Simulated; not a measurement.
# A low-energy model for CsIrCl3 (cubic perovskite) (Pm-3m): bands, U and J

How strongly is the local Coulomb interaction screened in CsIrCl3 (cubic perovskite) (Pm-3m)?

Method: non-magnetic PBE, then constrained RPA, plane waves, PAW.

The structure was built from a prototype and need not be the compound's stable phase.

## (1) Starting point

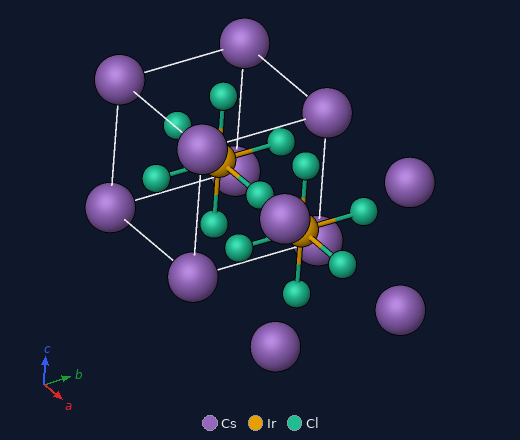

Start, viewed from a free direction; caesium purple, iridium orange, chlorine teal. 2×1×1 cells are drawn. Some periodic images of atoms are drawn too.

The structure was relaxed with PBE. The structure type comes from a generator and need not be one that this composition takes. The structure was generated from a model, not taken from a measurement. The runs that relaxed it are not among those shown. The program's search for lower electronic states was switched off, so nothing shows that the state found is the lowest. Spin-orbit coupling is left out unless a step names it. The default PAW set here is soft_2. Its files were made with PBE.

## (2) PBE bands and orbital weights

This step: DFT, PBE, plane waves, PAW.

input.yaml

```yaml
crystal:
  lattice:
    - [-4.98627099, 0.0, 0.0]
    - [0.0, 0.0, -4.98627099]
    - [0.0, -4.98627099, 0.0]
  atoms:
    - { symbol: Cs, position: [0.0, 0.0, 0.0] }
    - { symbol: Ir, position: [0.5, 0.5, 0.5] }
    - { symbol: Cl, position: [0.5, 0.5, 0.0] }
    - { symbol: Cl, position: [0.5, 0.0, 0.5] }
    - { symbol: Cl, position: [0.0, 0.5, 0.5] }
kpoints:
  mp_grid: { grid: [6, 6, 6] }
  band_path:
    path:
      - [[0.0, 0.0, 0.0], [0.0, 0.5, 0.0], [0.5, 0.5, 0.0], [0.0, 0.0, 0.0], [0.5, 0.5, 0.5], [0.0, 0.5, 0.0]]
      - [[0.5, 0.5, 0.5], [0.5, 0.5, 0.0]]
    npoints: 10
hamiltonian:
  xc: pbe
scf:
  occupations: { method: gaussian, width: 0.08 }
  n_extra_bands: 19
  max_iter: 150
  lower_state_search: "off"
output:
  eigenvalues: true
  forces: true
  stress: true
  fatbands: true
  write_density: true
  write_potential: true
  elf: true
  volumetric_format: npy
```

The run is started by

```console
> dft run input.yaml --threads 4 --pin off --max-ram 9216MiB --backend cpu --events-out ev --progress --plain --runs-dir out
```

Numbers of over 12 decimals in the logs are rounded to 6 here.

The log of the run:

```text
scf.n_extra_bands = 19 over 24 filled bands (N_el = 47.0): the run solves 43 bands
Engine: dft, aarch64-unknown-linux-gnu
Pseudopotentials: kind: paw
Pseudopotential: Cs, paw, valence charge 9, recommended cutoff 420 eV (normal), Cs.paw
Pseudopotential: Ir, paw, valence charge 17, recommended cutoff 420 eV (normal), Ir.paw
Pseudopotential: Cl, paw, valence charge 7, recommended cutoff 420 eV (normal), Cl.paw
Functional definition: PBE
  parameter kappa = 0.804
  parameter beta = 0.066725
  exchange = pbe_x(kappa = kappa, mu = beta*pi^2/3)
  correlation = pbe_c(beta = beta)
Crystal: 5 atoms, lattice volume = 123.973 Å³
Basis set: ecut = 420 eV, 2469 PW (Γ), exchange–correlation on 72×72×72 points (8 copies of the dense FFT grid, shifted against one another)
Bands: 43, of which v1, the nominal top of the filled ones, is band 24 counted from 1 (23 counted from 0)
Symmetry: 48 space group operations
Space group: Pm-3m (ITA 221), of the structure as read, at distance tolerance 5.0e-5 Å
k-points: 20 of 216
Non-local potential: Cs, projectors of the file, l = 0: 3, l = 1: 2, l = 2: 2, l = 3: 2
Non-local potential: Ir, projectors of the file, l = 0: 3, l = 1: 2, l = 2: 2, l = 3: 1
Non-local potential: Cl, projectors of the file, l = 0: 2, l = 1: 2, l = 2: 2
PAW form: soft (Blöchl's): semilocal exchange-correlation on the pseudo side does not see the compensation charge
PAW one-centre angular grid: Cs, 194 points (default); XC on 64 Gauss nodes
PAW one-centre angular grid: Ir, 590 points (default); XC on 64 Gauss nodes
PAW one-centre angular grid: Cl, 110 points (default); XC on 64 Gauss nodes
Initial density: superposition of atomic densities (neutral atoms: chi_scale 0, normalization atom), corrected by the library's trained network
Initial wavefunctions: pseudopotential atomic-orbital guess
Functional: x = pbe(κ = 0.804, μ = 0.219515), c = pbe(β = 0.066725)
SCF iter   1: F=—  HF=-20848.193154 eV  |F-HF|=—  |Δ(HF+E_count)|=         —  Δρ=9.32e-3  dr2=4.39e-2  ethr=1.77e-3  ⟨swp⟩=5.8  Hψ=3879  notcnv=0  defer=159
preconditioner: auto → LDOS  [metal: Δε(μ)=0.033 eV  Ē_g=14.888 eV  σ=0.080 eV  W_gap=0.22  n_scr=26 (ndim 8)  ℏωp=20.8 eV  f_vac=0.020  D(μ)=2.93/eV (n_scr^D=18)  β→1.0]
SCF iter   2: F=—  HF=-20848.185727 eV  |F-HF|=—  |Δ(HF+E_count)|=   7.43e-3  Δρ=2.14e-3  dr2=9.17e-3  ethr=9.35e-5  ⟨swp⟩=1.8  Hψ=1122  notcnv=0  defer=200
SCF iter   3: F=—  HF=-20848.184296 eV  |F-HF|=—  |Δ(HF+E_count)|=   1.43e-3  Δρ=9.36e-4  dr2=1.94e-3  ethr=1.95e-5  ⟨swp⟩=2.0  Hψ=741  notcnv=0  defer=200
SCF iter   4: F=—  HF=-20848.183900 eV  |F-HF|=—  |Δ(HF+E_count)|=   3.95e-4  Δρ=2.08e-4  dr2=6.53e-5  ethr=4.12e-6  ⟨swp⟩=2.0  Hψ=871  notcnv=0  defer=200
SCF iter   5: F=—  HF=-20848.183895 eV  |F-HF|=—  |Δ(HF+E_count)|=   5.77e-6  Δρ=2.94e-5  dr2=1.23e-6  ethr=1.39e-7  ⟨swp⟩=2.0  Hψ=1035  notcnv=0  defer=200
SCF iter   6: F=-20848.183894 eV  HF=-20848.183894 eV  |F-HF|=1.43e-9  |Δ(HF+E_count)|=   2.43e-7  Δρ=5.65e-6  dr2=3.00e-8  ethr=2.13e-10  ⟨swp⟩=17.6  Hψ=6993  notcnv=0
SCF 1 converged in 6 iterations: F = -20848.183894 eV  dr2 = 3.00e-8
  greatest PAW one-centre occupation: 1.000 electrons in one spin orbital (limit 2), on the Ir atom at site 1 (counted from 0), in its partial waves of l = 0
NSCF: frozen V_eff on 62 k-points
SCF converged after 6 iterations
Free energy (F): -20848.183894 eV
Harris-Foulkes:  -20848.183894 eV  (|F-HF|=1.43e-9)
Internal energy: -20848.173009 eV  (E = F + TS)
E sigma→0 (E₀):  -20848.178452 eV
Entropy (-TS):   -0.010885 eV (-2.177 meV/atom)
Fermi energy:    7.328569 eV
--- Per-component energies (eV) ---
  E_band       = -386.022310
  E_kinetic    = 1252.772885
  E_local      = -3452.895710  (includes V_loc(G=0)·N_el)
  E_nonlocal   = 190.323071
  E_hartree    = 1329.887697
  E_xc         = -762.772399
  E_vxc        = -791.440607  (∫ρ·V_xc dr)
  E_paw        = -16268.949088  (= ΣΔE_a)
  E_vpaw       = -244.550287  (= ΣTr[D̂ρ^β])
  E_aug_tail   = 0.000331  (compensation charges beyond the density's cutoff)
  E_ewald      = -3136.539795
  E_smearing   = -0.010885  (= −TS)
  E_closure    = -0.000000  (closes the sum)
  Σ components = -20848.183894   (vs F -20848.183894, Δ=0.00e0)
--- Forces (eV/Å), atoms counted from 1 ---
  atom   1  Cs     0.00000000    -0.00000000    -0.00000000
  atom   2  Ir    -0.00000000     0.00000000     0.00000000
  atom   3  Cl     0.00000000     0.00000000     0.00000000
  atom   4  Cl    -0.00000000     0.00000000    -0.00000000
  atom   5  Cl    -0.00000000    -0.00000000    -0.00000000
  max |Σ_I F_I| component: 4.43e-29 eV/Å
--- Stress (GPa, compression-positive) ---
        0.123998      -0.000000       0.000000
        0.000000       0.123998       0.000000
        0.000000       0.000000       0.123998
  P = ⅓ Tr σ = 0.1240 GPa (1.240 kbar)
--- Band table (eV; the first three rows and the last of 20) ---
  k-point 0: bands = [... 20 lower, 5.5693, 5.5693, 5.5693, 6.3302, 6.3302, 8.7419, 11.6679, 11.6679, ... 15 higher]
  k-point 1: bands = [... 20 lower, 5.5756, 6.0138, 6.0138, 6.3315, 6.8860, 9.4128, 11.9621, 11.9845, ... 15 higher]
  k-point 2: bands = [... 20 lower, 5.5883, 6.3339, 6.6307, 6.6307, 7.2536, 11.2953, 12.6799, 12.7280, ... 15 higher]
  k-point 19: bands = [... 20 lower, 7.3526, 7.3526, 7.3526, 10.4931, 10.4931, 12.1196, 12.1196, 12.1196, ... 15 higher]
```

It took 5.3 s on 4 threads of Arm Neoverse V1, shared host; peak memory 0.52 GiB.

Numbers from this step:

| Item | Value |
| --- | --- |
| pressure | 0.1240 GPa |

Electronic bands along the path, in eV, zero at the Fermi level:

| point | band 21 | band 22 | band 23 | band 24 | band 25 | band 26 | band 27 | band 28 |
| --- | --- | --- | --- | --- | --- | --- | --- | --- |
| Γ | -1.76 | -1.76 | -1.76 | -1.00 | -1.00 | 1.41 | 4.34 | 4.34 |
| X | -1.73 | -0.99 | -0.43 | -0.43 | 0.00 | 5.48 | 5.84 | 5.87 |
| M | -0.60 | -0.45 | -0.45 | -0.10 | 3.16 | 6.39 | 6.81 | 6.87 |
| Γ | -1.76 | -1.76 | -1.76 | -1.00 | -1.00 | 1.41 | 4.34 | 4.34 |
| R | 0.02 | 0.02 | 0.02 | 3.16 | 3.16 | 4.79 | 4.79 | 4.79 |
| X | -1.73 | -0.99 | -0.43 | -0.43 | 0.00 | 5.48 | 5.84 | 5.87 |
| jump to R | 0.02 | 0.02 | 0.02 | 3.16 | 3.16 | 4.79 | 4.79 | 4.79 |
| M | -0.60 | -0.45 | -0.45 | -0.10 | 3.16 | 6.39 | 6.81 | 6.87 |

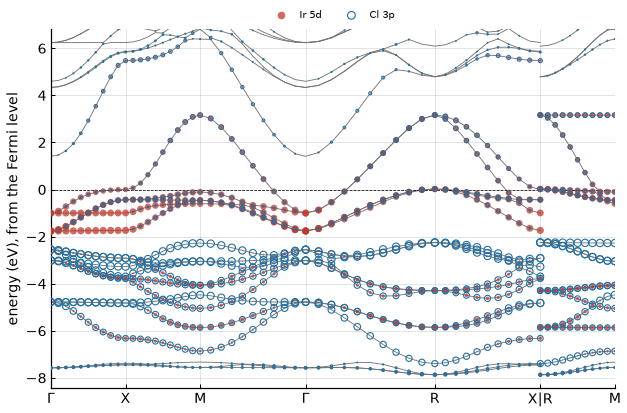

Electronic bands along the path; dots are coloured as in the legend, and their area grows with the weight.

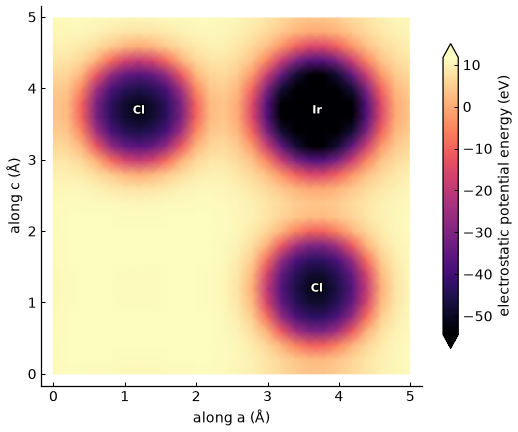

Electrostatic potential energy in the ac plane at fractional y = 0.500, with atoms of Ir and Cl within 0.2 Å of it. With pseudopotentials it is smooth inside the atoms' cores, unlike the true potential. The map starts off the cell's origin, so that atoms lie inside it.

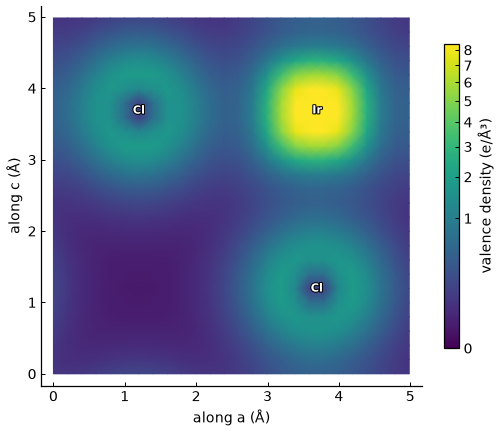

Valence density in the ac plane at fractional y = 0.500, with atoms of Ir and Cl within 0.2 Å of it. It is the smooth field of the valence electrons, not physical close to the nuclei. The map starts off the cell's origin, so that atoms lie inside it. The colour scale is stretched toward low values.

## (3) Constrained RPA: Ir d, bands v4 to c1, 4×4×4 mesh, medium accuracy

Constrained RPA screens the interaction with every transition except those inside the target bands, which a later many-body model would treat itself.

This step: constrained RPA on PBE, plane waves, PAW.

input.yaml, the sections that differ from step 2:

```yaml
kpoints:
  mp_grid: { grid: [6, 6, 6] }
output:
  crpa:
    kmesh: [4, 4, 4]
    target_bands: [v4, c1]
    projections: [{ species: Ir, l: d, shell: 5 }]
  local_orbitals:
    kmesh: [8, 8, 8]
    orbitals: [{ species: Ir, l: d, shell: 5 }]
    window: { bands: [v4, c1] }
    seedname: lo
# crystal, hamiltonian, scf: as in step 2
```

The log of the run:

```text
[...]
Crystal: 5 atoms, lattice volume = 123.973 Å³
Basis set: ecut = 420 eV, 2469 PW (Γ)
Bands: 43, of which v1, the nominal top of the filled ones, is band 24 counted from 1 (23 counted from 0)
Symmetry: 48 space group operations
[...]
k-points: 20 of 216
[...]
SCF iter   1: F=—  HF=-20848.193191 eV  |F-HF|=—  |Δ(HF+E_count)|=         —  Δρ=9.32e-3  dr2=4.39e-2  ethr=1.77e-3  ⟨swp⟩=5.8  Hψ=3879  notcnv=0  defer=159
[...]
SCF iter   6: F=-20848.183920 eV  HF=-20848.183920 eV  |F-HF|=7.06e-10  |Δ(HF+E_count)|=   2.48e-7  Δρ=5.65e-6  dr2=3.02e-8  ethr=2.13e-10  ⟨swp⟩=12.2  Hψ=4636  notcnv=0
SCF 1 converged in 6 iterations: F = -20848.183920 eV  dr2 = 3.02e-8
[...]
NSCF: frozen V_eff on 38 k-points
[...]
cRPA screening: q 1/64
cRPA screening: q 2/64
cRPA screening: q 8/64 (q-point 3)
cRPA screening: q 11/64 (q-point 6)
cRPA screening: q 23/64 (q-point 7)
cRPA screening: q 35/64 (q-point 11)
cRPA screening: q 38/64 (q-point 22)
cRPA screening: q 46/64 (q-point 23)
cRPA screening: q 58/64 (q-point 27)
cRPA screening: q 64/64 (q-point 43)
SCF converged after 6 iterations
Free energy (F): -20848.183920 eV
[...]
Internal energy: -20848.173034 eV  (E = F + TS)
E sigma→0 (E₀):  -20848.178477 eV
Entropy (-TS):   -0.010886 eV (-2.177 meV/atom)
Fermi energy:    7.328571 eV
[...]
--- Band table (eV; the first three rows and the last of 20) ---
  k-point 0: bands = [... 20 lower, 5.5693, 5.5693, 5.5693, 6.3302, 6.3302, 8.7419, 11.6680, 11.6680, ... 15 higher]
  k-point 1: bands = [... 20 lower, 5.5756, 6.0138, 6.0138, 6.3315, 6.8860, 9.4127, 11.9622, 11.9846, ... 15 higher]
  k-point 2: bands = [... 20 lower, 5.5883, 6.3339, 6.6307, 6.6307, 7.2536, 11.2953, 12.6799, 12.7281, ... 15 higher]
  k-point 19: bands = [... 20 lower, 7.3526, 7.3526, 7.3526, 10.4931, 10.4931, 12.1196, 12.1196, 12.1196, ... 15 higher]
--- cRPA (band scheme, projected local orbitals): target bands 21..25 (1-based), 5 Wannier function(s), 4×4×4 mesh, 50 bands' worth read of 55 solved, ecut_chi 136.0 eV, v(q+G=0) probe_charge, pair densities all_electron ---
  bands read: the sum over 50 bands ends inside a degenerate multiplet in 10 slots, whose members it reads at an even weight; the widest, k=42: bands 49 to 51 (counted from 1) at 2/3 each
  χ-basis size per q: N_G = 428..466
  window electrons = 7.0000, filled by tetrahedron_uncorrected; constrained ε̄⁻¹(q = 0, 0) head = 0.285794; min gauge Gram eig = 0.5169
  Kanamori averages over each shell's own Wannier functions (sites counted from 0, functions from 1):
    Site 1, 5D, 5 of 5 d orbitals (Wannier functions 1, 2, 3, 4, 5; wannier90's mr 1, 2, 3, 4, 5):
      screened: U = 3.1562 eV, U' = 2.5757 eV, J = 0.2637 eV
      screened d-shell averages: U_bar = F0 = 2.6918 eV, J_bar = 0.3798 eV
      screened, to within: U = 1.0e-2 eV, U' = 1.0e-2 eV, J = 6.6e-4 eV
      screened d-shell averages, to within: U_bar = 8.8e-3 eV, J_bar = 9.5e-4 eV
      bare: V = 10.9374 eV, V' = 10.1090 eV, J = 0.3713 eV
      bare d-shell averages: V_bar = F0 = 10.2747 eV, J_bar = 0.5369 eV
  Hermiticity witness max|P − P†| over intra, direct and exchange elements: 9.77e-15 eV (screened), 1.78e-15 eV (bare)
  Reality witness max|Im| over intra, direct and exchange elements: 2.13e-18 eV (screened), 6.15e-18 eV (bare)
```

Run time: 2.3 min. Hardware: 4 threads; peak memory 0.83 GiB; 8.8 min of CPU time.

This step gave:

| Item | Value |
| --- | --- |
| U | 3.156 eV |
| U prime (inter-orbital) | 2.576 eV |
| J | 0.2637 eV |
| bare V | 10.94 eV |
| bare J | 0.3713 eV |
| stated bound on U | 0.009914 eV |
| U over bare V | 0.2886 |
| electrons in the window | 7.000 |
| head of the constrained inverse dielectric matrix | 0.2858 |
| least eigenvalue of the projection's overlap | 0.5169 |
| target functions | 5 |
| bands in the sums | 50 |
| r.m.s. miss of the model bands | 0.001966 eV |
| width of the target bands | 4.924 eV |
| weight of the projected orbitals in the window | 0.7435 |

On the Ir d shell, screening brings the on-site interaction from 10.9 eV down to U = 3.16 eV.

Kanamori averages over each shell's functions. Crpa shells, by row:

```
site  element  shell  orbitals  U (eV)  U' (eV)  J (eV)  bare V (eV)  bare V' (eV)  bare J (eV)  bound on U (eV)
   2       Ir     5D         5   3.156    2.576  0.2637        10.94         10.11       0.3713         0.009914
```

Density-density elements U_iijj, eV. U matrix, by row:

```
   orbital  Ir2 dz2  Ir2 dxz  Ir2 dyz  Ir2 dx2-y2  Ir2 dxy
   Ir2 dz2    2.944    2.649    2.649       2.316    2.438
   Ir2 dxz    2.649    3.298    2.656       2.509    2.656
   Ir2 dyz    2.649    2.656    3.298       2.509    2.656
Ir2 dx2-y2    2.316    2.509    2.509       2.944    2.719
   Ir2 dxy    2.438    2.656    2.656       2.719    3.298
```

Exchange elements U_ijji, eV. J matrix, by row:

```
   orbital  Ir2 dz2  Ir2 dxz  Ir2 dyz  Ir2 dx2-y2  Ir2 dxy
   Ir2 dz2        -    0.217    0.217       0.314     0.29
   Ir2 dxz    0.217        -    0.292       0.266    0.292
   Ir2 dyz    0.217    0.292        -       0.266    0.292
Ir2 dx2-y2    0.314    0.266    0.266           -    0.192
   Ir2 dxy     0.29    0.292    0.292       0.192        -
```

Projected local orbitals of the target window. The electronic bands at the labelled points (eV, zero at the Fermi level; # counts the bands kept):

```csv
point,#1,#2,#3,#4,#5
Γ,-1.76,-1.76,-1.76,-1.00,-1.00
X,-1.73,-0.99,-0.43,-0.43,0.00
M,-0.60,-0.45,-0.45,-0.10,3.16
Γ,-1.76,-1.76,-1.76,-1.00,-1.00
R,0.02,0.02,0.02,3.16,3.16
X,-1.73,-0.99,-0.43,-0.43,0.00
jump to R,0.02,0.02,0.02,3.16,3.16
M,-0.60,-0.45,-0.45,-0.10,3.16
```

The same for Kohn-Sham, solved directly:

```csv
point,#1,#2,#3,#4,#5
Γ,-1.76,-1.76,-1.76,-1.00,-1.00
X,-1.73,-0.99,-0.43,-0.43,0.00
M,-0.60,-0.45,-0.45,-0.10,3.16
Γ,-1.76,-1.76,-1.76,-1.00,-1.00
R,0.02,0.02,0.02,3.16,3.16
X,-1.73,-0.99,-0.43,-0.43,0.00
R,0.02,0.02,0.02,3.16,3.16
M,-0.60,-0.45,-0.45,-0.10,3.16
```

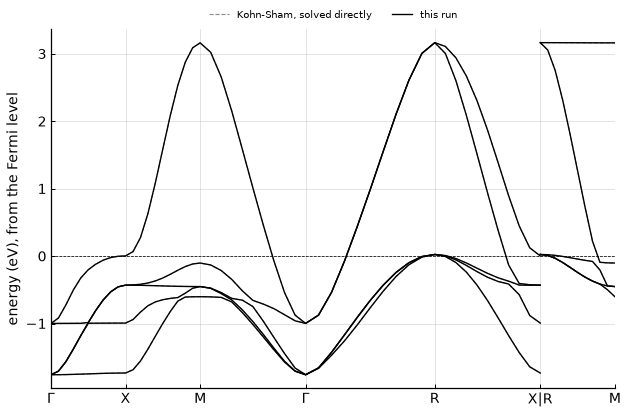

Electronic bands along the path; dashed: Kohn-Sham, solved directly.

Onsite levels, by row:

```
   orbital  level less Fermi level (eV)
   Ir2 dz2                       0.7341
   Ir2 dxz                      -0.6567
   Ir2 dyz                      -0.6567
Ir2 dx2-y2                       0.7341
   Ir2 dxy                      -0.6567
```

Largest distinct elements between sites. Hoppings, by row:

```csv
from,to,cell,distance (Å),t (eV)
Ir2 dz2,Ir2 dz2,0 1 0,4.986,-0.6414
Ir2 dx2-y2,Ir2 dx2-y2,0 0 1,4.986,-0.4903
Ir2 dz2,Ir2 dx2-y2,0 0 -1,4.986,-0.2617
Ir2 dxy,Ir2 dxy,0 0 1,4.986,-0.1931
Ir2 dz2,Ir2 dz2,-1 0 0,4.986,-0.1881
Ir2 dx2-y2,Ir2 dx2-y2,-1 0 -1,7.052,0.1347
Ir2 dz2,Ir2 dz2,1 1 0,7.052,0.0891
Ir2 dz2,Ir2 dx2-y2,-1 -1 0,7.052,-0.079
Ir2 dz2,Ir2 dz2,0 -2 0,9.973,-0.0722
Ir2 dxz,Ir2 dxz,1 -1 0,7.052,-0.0539
Ir2 dx2-y2,Ir2 dx2-y2,0 0 -2,9.973,-0.0532
Ir2 dz2,Ir2 dz2,1 0 1,7.052,-0.0477
```

(Part 1 of 2 ends here.)

[Paths, hosts, dates, memory and timing lines, banners, echoed tables and standing remarks are left out of the program output.]

[Logs are printed without paths, hosts, clocks, repeated set-up lines and the standing remarks that a program may print on its own settings, such as how far it seeks lower states.]

[Runs of the session that timed out or met a known fault of the program may be left out.]

[Hosts, paths, dates, database ids (printed as entryN), source tags and the programs' standing remarks are cut or masked in the printed files.]
